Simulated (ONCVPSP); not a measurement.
**An ONCV potential for bismuth, from input to tests**

Task: generate the file, and judge it by its errors in other configurations, its logarithmic derivatives, its ghosts and its cutoff.

Program: ONCVPSP 4.0.1. Reference atom: PW91, scalar-relativistic, spherical and spin-unpolarised. All values are calculated.

### 1 The atom and the settings

The settings as typed:

| Item | Value |
| --- | --- |
| element | bismuth (Bi, Z = 83) |
| type | optimised norm-conserving Vanderbilt (ONCV) |
| frozen core | [Xe] 4f14 5d10 |
| valence charge | 5 |
| reference configuration | 6s2 6p3 |
| partial waves | 6s: rc 2.00 bohr, ncon 4, nbas 8, qcut 2.9 1/bohr, 2 projectors, debl 3.5 Ha; 6p: rc 2.65 bohr, ncon 4, nbas 9, qcut 3.6 1/bohr, 1 projector |
| local potential | polynomial inside 1.95 bohr (lpopt 5, dvloc0 0 Ha) |
| core correction | Teter function, fcfact 4.5, rcfact 1.45 |

### 2 Generation

Bi.dat reads:

```
# ATOM AND REFERENCE CONFIGURATION
# atsym  z   nc   nv     iexc    psfile
  Bi 83.00   13    2  -109134      upf
#
#   n    l    f
    1    0    2.00
    2    0    2.00
    2    1    6.00
    3    0    2.00
    3    1    6.00
    3    2   10.00
    4    0    2.00
    4    1    6.00
    4    2   10.00
    4    3   14.00
    5    0    2.00
    5    1    6.00
    5    2   10.00
    6    0    2.00
    6    1    3.00
#
# PSEUDOPOTENTIAL AND OPTIMIZATION
# lmax
    1
#
#   l,   rc,      ep,       ncon, nbas, qcut
    0    2.00    0.00    4    8    2.90
    1    2.65    0.00    4    9    3.60
#
# LOCAL POTENTIAL
# lloc, lpopt,  rc(5),   dvloc0
    4    5    1.95    0.00
#
# VANDERBILT-KLEINMAN-BYLANDER PROJECTORs
# l, nproj, debl
    0    2    3.50
    1    1    3.70
#
# MODEL CORE CHARGE
# icmod, fcfact, rcfact
    3    4.50    1.45
#
# LOG DERIVATIVE ANALYSIS
# epsh1, epsh2, depsh
   -2.00    5.00    0.02
#
# OUTPUT GRID
# rlmax, drl
    6.00    0.01
#
# TEST CONFIGURATIONS
# ncnf
    4
# nvcnf
#   n    l    f
    2
    6    0    2.00
    6    1    2.00
#
    2
    6    0    2.00
    6    1    1.00
#
    2
    6    0    2.00
    6    1    0.00
#
    2
    6    0    0.00
    6    1    5.00
#
```

Command:

```
$ oncvpsp.x < Bi.dat > Bi.out
```

The output, Bi.out (without the consistency checks and plot data):

```text
ONCVPSP  (Optimized Norm-Conservinng Vanderbilt PSeudopotential)
scalar-relativistic version 4.0.1

#   n    l    f        energy (Ha)
    1    0    2.00    -3.3330114E+03
    2    0    2.00    -5.9884681E+02
    2    1    6.00    -5.1214824E+02
    3    0    2.00    -1.4455408E+02
    3    1    6.00    -1.1979282E+02
    3    2   10.00    -9.4956460E+01
    4    0    2.00    -3.3178054E+01
    4    1    6.00    -2.5067285E+01
    4    2   10.00    -1.5807231E+01
    4    3   14.00    -5.6111212E+00
    5    0    2.00    -5.8018146E+00
    5    1    6.00    -3.5244294E+00
    5    2   10.00    -9.9636345E-01
    6    0    2.00    -5.3470983E-01
    6    1    3.00    -1.6984782E-01

Reference configufation results
  iterations    24
  all-electron total energy (Ha)   -2.15327056D+04

Begin loop to  construct optimized pseudo wave functions
and semi-local pseudopoentials for all angular momenta

   Wellstate for l =  0  n =  8
     eigenvalue =   2.9653
     asymptotic potential =   3.4653
     half-point radius =  3.3828

Calculating optimized projector #   1

 for l=   0

    Fraction of norm inside rc  0.456080
    Optimizing pswf for qcut=   2.90 a_B^-1,  ecut=   4.20 Ha
    Residual kinetic energy error=  1.48D-02 Ha

    Energy error per electron        Cutoff
         Ha          eV             Ha
         0.01000     0.27211        4.87
         0.00100     0.02721       32.79
         0.00010     0.00272       42.60
         0.00001     0.00027       51.98

Calculating optimized projector #   2

 for l=   0

    Fraction of norm inside rc  0.115466
    Optimizing pswf for qcut=   2.90 a_B^-1,  ecut=   4.20 Ha
    Residual kinetic energy error=  2.90D-01 Ha

    Energy error per electron        Cutoff
         Ha          eV             Ha
         0.01000     0.27211       13.70
         0.00100     0.02721       44.27
         0.00010     0.00272       54.28
         0.00001     0.00027       60.17

Calculating optimized projector #   1

 for l=   1

    Fraction of norm inside rc  0.424285
    Optimizing pswf for qcut=   3.60 a_B^-1,  ecut=   6.49 Ha
    Residual kinetic energy error=  9.93D-05 Ha

    Energy error per electron        Cutoff
         Ha          eV             Ha
         0.01000     0.27211        1.59
         0.00100     0.02721        4.72
         0.00010     0.00272        7.04
         0.00001     0.00027       32.64

Construct Vanderbilt / Kleinmman-Bylander projectors

B matrix Hermiticity error, ll=   0
   1   2   -3.5556E-04

  Orthonormal projector coefficients  8.4557E+00  1.8747E+00

Model core correction analysis
  based on d2Exc/dn_idn_j

d2excae - all-electron derivatives

   -2.200434D-02   -1.639597D-02
   -1.639509D-02   -2.072163D-02

d2excps - pseudofunction derivatives with no core correction

   -3.829704D-02   -2.222870D-02
   -2.223184D-02   -2.307860D-02

rms 2nd derivative error    9.207278E-03

rmatch, rhocmatch    1.9625    0.5726

Teter function model core charge with specified parameters

d2excps - pseudofunction derivatives with core correction

   -2.284327D-02   -1.560036D-02
   -1.559981D-02   -1.909959D-02

rms 2nd derivative error    1.072412E-03

Pseudoatom total energy   -5.570068

Diagnostic tests using Vanderbilt-Kleinman-Bylander pseudopotentials
  1 or more projectors used as specified by nproj input data

   l    rcore       rmatch      e in        delta e   norm test  slope test

   0   2.0100133   2.0710416  -0.5347098  -0.0000030   1.0000414   1.0000578
   0   2.0100133   2.0710416   2.9652902   0.0000676   0.9970965   0.9970965

   1   2.6625883   2.7434302  -0.1698478  -0.0000005   1.0000001   1.0000084

 Testing for bound ghosts
   n   l    E NL Schr. Eq   E Basis Diag.   E Cutoff

   1   0       -0.534713       -0.533746     64.62

   2   1       -0.169848       -0.167974     42.51

 Testing for highly-localized positive-energy ghosts
       l    <radius>/rc     E Basis Diag.   E Cutoff

       0        0.234980        2.889494     64.62  WARNING - GHOST(+)

       1        0.981603        1.016007     42.51  WARNING - GHOST(+)

Test configuration 0

   n   l     f        eae           eps        diff
   1   0  2.0000-3333.01136973
   2   0  2.0000 -598.84681101
   2   1  6.0000 -512.14823764
   3   0  2.0000 -144.55408245
   3   1  6.0000 -119.79281716
   3   2 10.0000  -94.95645953
   4   0  2.0000  -33.17805448
   4   1  6.0000  -25.06728498
   4   2 10.0000  -15.80723104
   4   3 14.0000   -5.61112118
   5   0  2.0000   -5.80181464
   5   1  6.0000   -3.52442943
   5   2 10.0000   -0.99636345
   6   0  2.0000   -0.53470983   -0.53471287   -3.05D-06
   6   1  3.0000   -0.16984782   -0.16984827   -4.56D-07

    Total energies and differences
      AE_ref= -2.15327056D+04  AE_tst= -2.15327056D+04  dif=  0.00D+00
      PS_ref= -5.57006780D+00  PS_tst= -5.57006780D+00  dif= -3.55D-15
      PSP excitation error=  3.55D-15

Test configuration 1

   n   l     f        eae           eps        diff
   1   0  2.0000-3333.31329598
   2   0  2.0000 -599.14779392
   2   1  6.0000 -512.44929894
   3   0  2.0000 -144.85478601
   3   1  6.0000 -120.09352861
   3   2 10.0000  -95.25713939
   4   0  2.0000  -33.47859324
   4   1  6.0000  -25.36780485
   4   2 10.0000  -16.10771323
   4   3 14.0000   -5.91155815
   5   0  2.0000   -6.10174153
   5   1  6.0000   -3.82431593
   5   2 10.0000   -1.29498718
   6   0  2.0000   -0.81594116   -0.81840971   -2.47D-03
   6   1  2.0000   -0.42290432   -0.42537543   -2.47D-03

    Total energies and differences
      AE_ref= -2.15327056D+04  AE_tst= -2.15324126D+04  dif=  2.93D-01
      PS_ref= -5.57006780D+00  PS_tst= -5.27600427D+00  dif=  2.94D-01
      PSP excitation error= -1.06D-03

Test configuration 2

   n   l     f        eae           eps        diff
   1   0  2.0000-3333.66458904
   2   0  2.0000 -599.49720692
   2   1  6.0000 -512.79885878
   3   0  2.0000 -145.20360535
   3   1  6.0000 -120.44236103
   3   2 10.0000  -95.60591934
   4   0  2.0000  -33.82702119
   4   1  6.0000  -25.71618342
   4   2 10.0000  -16.45600654
   4   3 14.0000   -6.25974830
   5   0  2.0000   -6.44868559
   5   1  6.0000   -4.17099448
   5   2 10.0000   -1.63884149
   6   0  2.0000   -1.13240349   -1.14175159   -9.35D-03
   6   1  1.0000   -0.70838693   -0.71828654   -9.90D-03

    Total energies and differences
      AE_ref= -2.15327056D+04  AE_tst= -2.15318495D+04  dif=  8.56D-01
      PS_ref= -5.57006780D+00  PS_tst= -4.70695525D+00  dif=  8.63D-01
      PSP excitation error= -7.01D-03

Test configuration 3

   n   l     f        eae           eps        diff
   1   0  2.0000-3334.05525546
   2   0  2.0000 -599.88494788
   2   1  6.0000 -513.18682055
   3   0  2.0000 -145.59039101
   3   1  6.0000 -120.82916486
   3   2 10.0000  -95.99265025
   4   0  2.0000  -34.21314485
   4   1  6.0000  -26.10222047
   4   2 10.0000  -16.84190278
   4   3 14.0000   -6.64547393
   5   0  2.0000   -6.83228396
   5   1  6.0000   -4.55399392
   5   2 10.0000   -2.01708989
   6   0  2.0000   -1.47414583   -1.49525918   -2.11D-02

    Total energies and differences
      AE_ref= -2.15327056D+04  AE_tst= -2.15309883D+04  dif=  1.72D+00
      PS_ref= -5.57006780D+00  PS_tst= -3.82950207D+00  dif=  1.74D+00
      PSP excitation error= -2.33D-02

Test configuration 4

   n   l     f        eae           eps        diff
   1   0  2.0000-3333.13950969
   2   0  2.0000 -598.97256211
   2   1  6.0000 -512.27375852
   3   0  2.0000 -144.68089904
   3   1  6.0000 -119.91959776
   3   2 10.0000  -95.08305837
   4   0  2.0000  -33.30522890
   4   1  6.0000  -25.19434597
   4   2 10.0000  -15.93411460
   4   3 14.0000   -5.73794783
   5   0  2.0000   -5.92771478
   5   1  6.0000   -3.64921841
   5   2 10.0000   -1.11207525
   6   1  5.0000   -0.21739697   -0.21712065    2.76D-04

    Total energies and differences
      AE_ref= -2.15327056D+04  AE_tst= -2.15319503D+04  dif=  7.55D-01
      PS_ref= -5.57006780D+00  PS_tst= -4.81239639D+00  dif=  7.58D-01
      PSP excitation error= -2.31D-03
```

Wall time 4.4 s (1 thread, shared host).

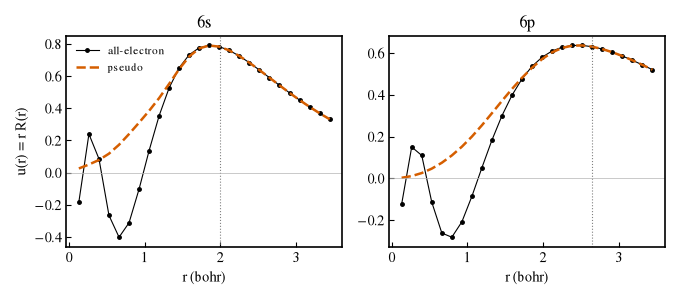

Bound waves of the atom and their pseudo partners (6s, 6p), with the matching radii dotted. The curves join 26 sampled radii, too few to resolve the innermost nodes.

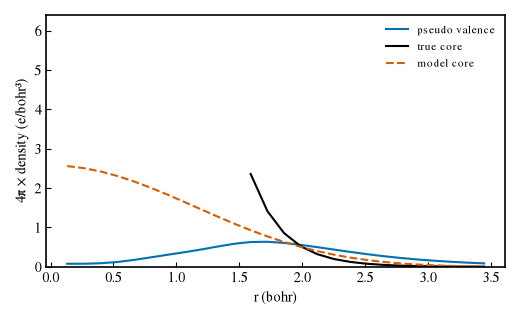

Valence density, true core and model core. The true core is left out near the nucleus, where the program caps it.

### 3 The configuration tests of the same run

Excitation and ionisation energies from 6s2 6p3, with the error of the potential.

| valence configuration | charge | ΔE all-electron (eV) | error AE − PS (meV) |
| --- | --- | --- | --- |
| 6s2 6p2 | +1 | 7.973 | -29 |
| 6s2 6p1 | +2 | 23.296 | -191 |
| 6s2 6p0 | +3 | 46.729 | -634 |
| 6s0 6p5 | 0 | 20.554 | -63 |

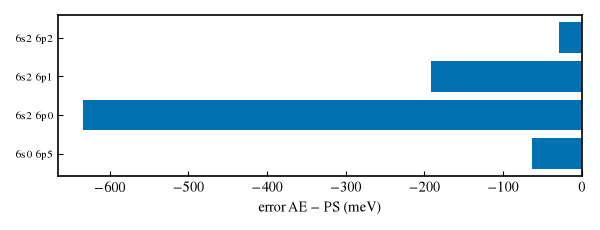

Error of the potential in each test configuration.

### 4 Logarithmic derivatives

Taken from the files of the generation run. The phase is arctan(r·R′/R) of the radial function R, unwrapped, with energies in Ha. A pole is an energy at which the radial function vanishes at the test radius. The pseudo phase is shifted by a multiple of π to meet the all-electron one at the reference energy. Levels narrower than the energy grid can be missing from the poles. The last column is the largest difference on the grid between −0.5 and +0.5 Ha.

| channel | radius (bohr) | reference (Ha) | poles AE | poles PS | window around the reference with phases within 0.05 rad (Ha) | largest difference near zero (rad) |
| --- | --- | --- | --- | --- | --- | --- |
| s | 2.03 | -0.53 | 1.37 | 1.35 | below 4.1 | 0.001 |
| p | 2.69 | -0.17 | 0.76, 4.99 | 0.59, 1.51 | below 0.6 | 0.019 |

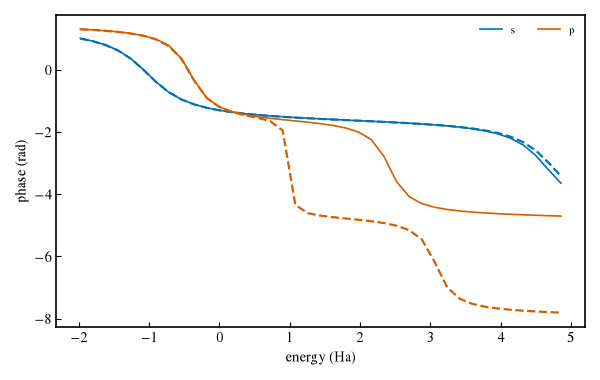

All-electron (solid) and pseudo (dashed) phases against energy.

### 5 Convergence and ghost test

From the same output: the cutoffs (Ha) at which the residual kinetic energy of the hardest occupied pseudo-wave falls to 1 and 0.1 mHa per electron are 33 Ha and 43 Ha.

The program's own ghost test: no bound ghost flagged; GHOST(+) flagged for s at 78.6 eV, p at 27.6 eV.

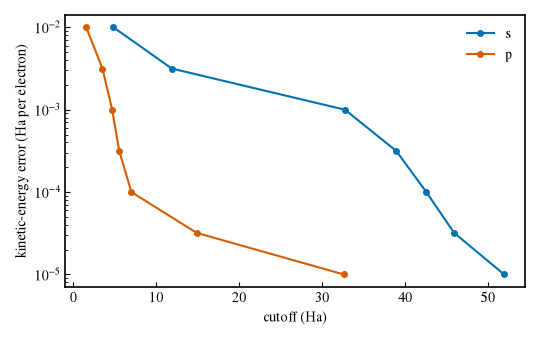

Convergence profile of the first projector's wave in each channel.

### 6 Results

| quantity | value |
| --- | --- |
| cutoffs for 1 and 0.1 mHa per electron, occupied waves | 33 Ha and 43 Ha |
| bound ghosts | none found |
| GHOST(+) flags | s at 79 eV, p at 28 eV |
| largest test error (AE − PS) | -634 meV, for 6s2 6p0 |
| largest phase difference near zero energy, channels read | 0.019 rad |
| rms error of d²Exc/dn², without and with the model core | 9.21 and 1.07 mHa |

What this shows: By total energies transferability is poor: the largest error is 634 meV on 46.7 eV, for 6s2 6p0. That test lies far up in energy; among those under 40 eV, nearer to bonding, the largest error is 191 meV. By its cutoff, 33 Ha for the looser tolerance, it is of middling hardness. At the looser tolerance the 6s wave is the slowest; 6p needs 5 Ha. It is free of bound ghosts as far as tested. Near zero energy the phases of the channels with partial waves agree within 0.019 rad. The program also flags highly localised states, GHOST(+) (s, p).
